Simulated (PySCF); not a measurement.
**C₄H₇NOSi: density, localisation and related maps**

```xyz
14

C     3.7419    0.7014    0.1191
C     2.7755   -0.0131    0.1309
C     1.6348   -0.8531    0.1329
N     0.4847   -0.4005    0.3537
Si   -1.0997   -1.0680    0.4436
O    -2.0685   -0.2201   -0.5402
C    -2.2465    1.1613   -0.6057
H     4.5901    1.3209    0.1090
H     1.8552   -1.9103   -0.0749
H    -1.4090   -0.9072    1.8662
H    -1.3550   -2.3956   -0.0981
H    -1.2864    1.6804   -0.6372
H    -2.8090    1.3867   -1.5135
H    -2.8086    1.5167    0.2624
```

Geometry: GFN2-xTB.

Computed with CAM-B3LYP/def2-SVPD, SCF density, gas phase (PySCF 2.14.0).

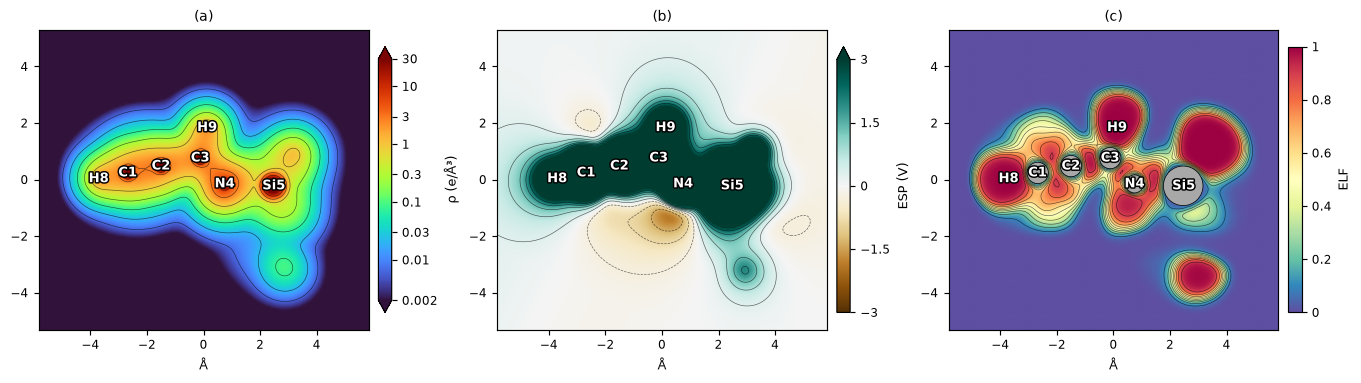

Figure 1. (a) total electron density; (b) molecular electrostatic potential; (c) electron localisation function on the plane of atoms N4, C3 and H9. Grey discs cover the atomic cores in the ELF map.

Q: Interpret the plot.

A: Atoms in the plane: C, N, Si and H. C–C (1.20 Å): ρ at the midpoint is about 2.7 e/Å³; the ELF peaks at about 0.85 between the atoms (a multiple bond). C–N (1.26 Å): ρ is about 2.8 e/Å³ halfway; the ELF peaks at about 0.90 between the atoms: a short, multiple covalent bond. Si–N (1.72 Å): ρ at the midpoint is about 1.1 e/Å³; the ELF peaks at about 0.95 between the atoms, as expected for a shared but strongly polarised pair. C–H (1.05 Å): the density is about 2.1 e/Å³ at the midpoint; the ELF climbs to about 1 towards the hydrogen, as it does in any bond to H (an ordinary covalent bond to hydrogen). The ELF also peaks beside N4, away from the bonds: lone-pair regions. In this plane, outside the dense part of the molecule, the potential is most negative (−1.9 V) near N4.

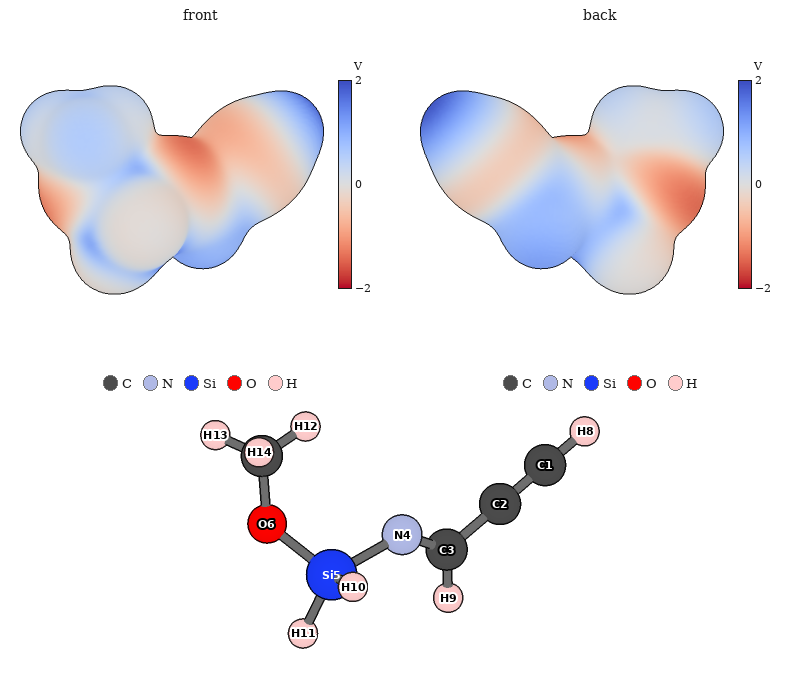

Figure 2. The electrostatic potential painted on the density surface at 0.002 e/bohr³, seen from the front and from behind; the colour scale runs from red (negative) to blue (positive). The bare structure is drawn below in the same view.

Q: Where is the surface potential most negative and most positive?

A: The most negative region (about −1.3 V) lies over N4 and O6, the most positive (about +1.8 V) over H8.

Run time: the TDDFT CAM-B3LYP/def2-SVPD run behind this (14 atoms in its input) took 69 s of wall time on one thread of Intel Xeon Platinum 8259CL, with a peak memory of 0.92 GiB. The host was shared with other jobs, which can slow a run.
